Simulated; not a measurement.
# States layer by layer in P/Ag(111)

The density of states of P/Ag(111), projected onto the atoms of each layer (PBE, 6 × 6 k-points in the plane). Symbols along the top name the layers, the dashed line is the Fermi level. The brightest or darkest 1 % of values share one colour.

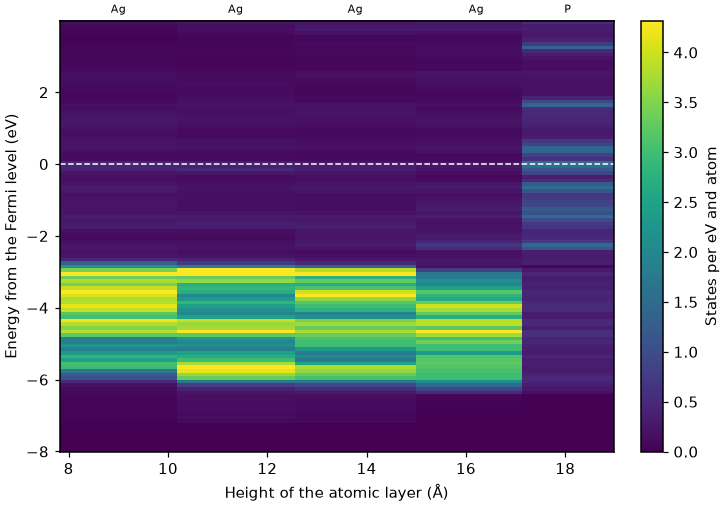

Within 1 eV of the Fermi level the P layer at 18.0 Å has the most states, 0.89 per eV and atom, and the Ag layers at 13.8 and 16.2 Å the fewest, 0.18. There is one P atom to 14.5 Å² of surface. P sits on the upper face alone, in fcc hollows; whether it would rather sit elsewhere isn't told here. The lower face is bare.

Unless a measurement is named, the values are calculated.

The run (relaxation of atoms and DOS, PBE, Ag8P, 18 atoms, k-mesh 6×6×1, cutoff 420 eV) took 4.4 min on 4 threads of Arm Neoverse V1, shared host.
